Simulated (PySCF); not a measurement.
# Run report: ZnBH3F2, geometry relaxation

- system: ZnBH3F2
- method: PBE0-D3(BJ)/def2-SVPD geometry optimisation, gas phase (PySCF 2.14.0)

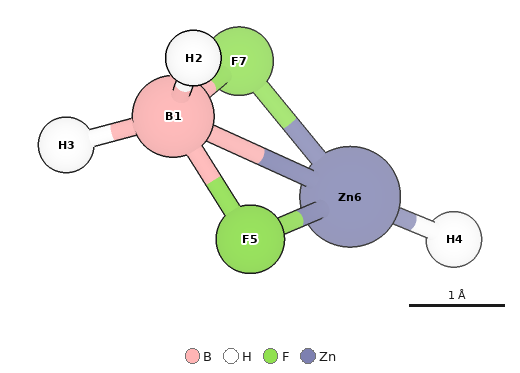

The starting structure (ball-and-stick view, seen at a tilt; atoms are numbered from 1 in the order of the input). Sticks mark near contacts.

**Input**
```
{"job": {"xc": "PBE0", "basis": "def2-SVPD", "d3": "d3bj", "grid": 2, "kind": "geom", "shake": 0.01}, "charge": 0, "multiplicity": 1, "parts": [{"atoms": "0-3", "charge": 0, "multiplicity": 1}, {"atoms": "4-6", "charge": 0, "multiplicity": 1}]}
B      1.077645     0.664053     1.433851
H      0.672851    -0.041092     2.273568
H      1.053620     1.851980     1.593754
H      2.315021    -0.789103    -2.016171
F      0.335410     0.374475     0.130407
Zn     1.830275    -0.246244    -0.757554
F      2.417647     0.230900     0.941065
```

The first line tells a small driver script what to run in PySCF; the rest is the geometry in Å.

Machine: 1 CPU thread, shared host.

Launched with:
```bash
OMP_NUM_THREADS=1 python <driver script> task.json out
```

**Log**
```
step   0  E = -2004.92637551  max force = 0.030490
step   1  E = -2004.93526852  max force = 0.010106
step   2  E = -2004.93566486  max force = 0.005579
step   3  E = -2004.93579899  max force = 0.001277
step   4  E = -2004.93580728  max force = 0.000854
step   5  E = -2004.93581327  max force = 0.000452
step   6  E = -2004.93581508  max force = 0.000387
optimisation converged
```

**Trajectory as extended XYZ (Å, eV, eV/Å), 7 frames, from step=0 to step=6**
```
7
Properties=species:S:1:pos:R:3:forces:R:3 step=0 energy=-54556.82555
B     1.0776    0.6641    1.4339   -0.2358   0.8603  -0.3355
H     0.6728   -0.0411    2.2736   -0.2182  -0.6946   0.6447
H     1.0536    1.8520    1.5938    0.1238   0.2125   0.0671
H     2.3150   -0.7891   -2.0162    0.3734  -0.4183  -0.9713
F     0.3354    0.3745    0.1304   -1.1943   0.4047   0.7700
Zn    1.8303   -0.2462   -0.7575    0.5227  -0.6402  -1.5679
F     2.4177    0.2309    0.9411    0.6285   0.2756   1.3930
7
Properties=species:S:1:pos:R:3:forces:R:3 step=1 energy=-54557.06754
B     1.0486    0.6980    1.4804    0.0315   0.0027  -0.4582
H     0.6529   -0.0398    2.3404   -0.0140  -0.1480   0.1092
H     1.0460    1.8909    1.6488    0.0550   0.0790   0.0269
H     2.3854   -0.8600   -2.1702   -0.0030  -0.0154  -0.0520
F     0.3033    0.3965    0.1792    0.2289  -0.0972  -0.0356
Zn    1.8587   -0.2906   -0.8689   -0.1748   0.2175   0.5197
F     2.4076    0.2500    0.9893   -0.1236  -0.0386  -0.1100
7
Properties=species:S:1:pos:R:3:forces:R:3 step=2 energy=-54557.07832
B     1.0466    0.6980    1.4695   -0.0197  -0.0109  -0.1440
H     0.6561   -0.0488    2.3334   -0.0096  -0.0220   0.0135
H     1.0531    1.8936    1.6431    0.0047   0.0007   0.0009
H     2.3759   -0.8552   -2.1616   -0.0070  -0.0023  -0.0187
F     0.3044    0.3922    0.1741    0.1434  -0.0364  -0.0103
Zn    1.8599   -0.2856   -0.8531   -0.0806   0.1117   0.2869
F     2.4063    0.2508    0.9935   -0.0313  -0.0408  -0.1282
7
Properties=species:S:1:pos:R:3:forces:R:3 step=3 energy=-54557.08197
B     1.0474    0.6965    1.4613   -0.0654   0.0014   0.0582
H     0.6549   -0.0537    2.3251    0.0093   0.0281  -0.0147
H     1.0550    1.8924    1.6359   -0.0009  -0.0118   0.0032
H     2.3629   -0.8496   -2.1533   -0.0055   0.0045   0.0031
F     0.3104    0.3900    0.1713    0.0116   0.0026  -0.0133
Zn    1.8627   -0.2809   -0.8362    0.0202   0.0005   0.0291
F     2.4091    0.2503    0.9949    0.0306  -0.0254  -0.0657
7
Properties=species:S:1:pos:R:3:forces:R:3 step=4 energy=-54557.08220
B     1.0466    0.6963    1.4614   -0.0439   0.0084   0.0304
H     0.6544   -0.0526    2.3252    0.0040   0.0100  -0.0064
H     1.0548    1.8918    1.6366    0.0011  -0.0045   0.0015
H     2.3617   -0.8492   -2.1531   -0.0039   0.0026   0.0005
F     0.3115    0.3904    0.1702   -0.0028   0.0061   0.0020
Zn    1.8640   -0.2812   -0.8350    0.0247  -0.0047   0.0112
F     2.4095    0.2496    0.9937    0.0208  -0.0178  -0.0392
7
Properties=species:S:1:pos:R:3:forces:R:3 step=5 energy=-54557.08236
B     1.0450    0.6964    1.4618   -0.0117   0.0078  -0.0132
H     0.6532   -0.0515    2.3252   -0.0014  -0.0087   0.0028
H     1.0548    1.8914    1.6380    0.0043   0.0017  -0.0010
H     2.3601   -0.8489   -2.1535   -0.0024   0.0000  -0.0026
F     0.3127    0.3916    0.1689   -0.0138   0.0099   0.0199
Zn    1.8667   -0.2820   -0.8336    0.0233  -0.0069  -0.0034
F     2.4099    0.2480    0.9921    0.0017  -0.0038  -0.0025
7
Properties=species:S:1:pos:R:3:forces:R:3 step=6 energy=-54557.08241
B     1.0441    0.6966    1.4617   -0.0019   0.0027  -0.0195
H     0.6524   -0.0515    2.3249   -0.0022  -0.0085   0.0031
H     1.0553    1.8914    1.6384    0.0038   0.0026  -0.0007
H     2.3594   -0.8489   -2.1538   -0.0021  -0.0004  -0.0025
F     0.3129    0.3926    0.1686   -0.0125   0.0094   0.0199
Zn    1.8684   -0.2824   -0.8328    0.0191  -0.0060  -0.0057
F     2.4099    0.2472    0.9921   -0.0042   0.0002   0.0054
```

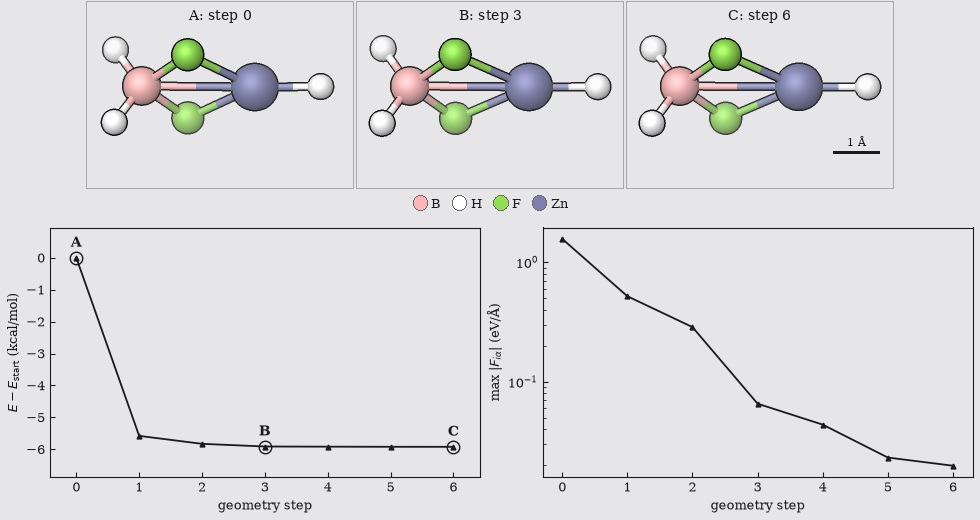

Frames of the relaxation (ball-and-stick view, seen at a tilt) above the curves, on which the letters mark them (steps are counted from 0).

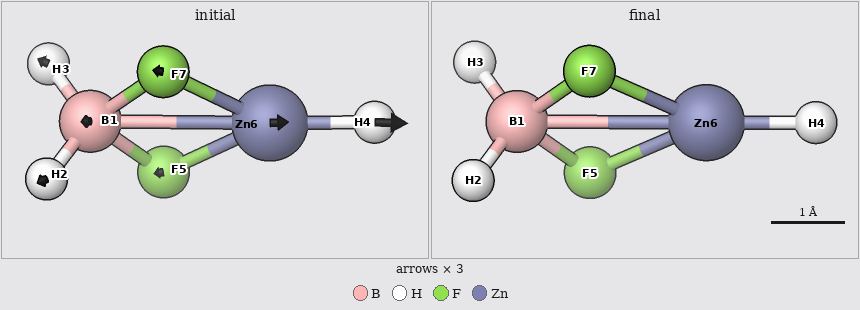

Before (left) and after (right) the relaxation, at one scale (ball-and-stick view, seen at a tilt). The black arrows give the displacements, magnified 3 times. H4 moves most after the best rigid fit: 0.16 Å. By element the largest moves are H 0.16 Å, Zn 0.09 Å, B 0.05 Å, F 0.05 Å. Among the contacts that change: B1–Zn6 2.489 → 2.627 Å, F5–Zn6 1.846 → 1.969 Å, Zn6–F7 1.860 → 1.976 Å, H4–Zn6 1.454 → 1.519 Å. Among the angles that change: F5–Zn6–F7 74.3° → 69.8°, H4–Zn6–F7 141.4° → 144.6°, B1–Zn6–F5 37.7° → 34.9°. The energy falls by 5.92 kcal/mol in 6 geometry steps. The largest force component goes from 1.6 to 0.02 eV/Å. (Atoms are counted from 1 in the order of the input.)

**Results in brief**

```tsv
quantity	value
outcome	converged
total energy	−2004.935815 hartree
dipole moment	2.33 D
point group	C2v
wall time	33 s
peak memory	0.58 GiB
```

Hardware used: one thread of Arm Neoverse V2. The machine was shared with other jobs.
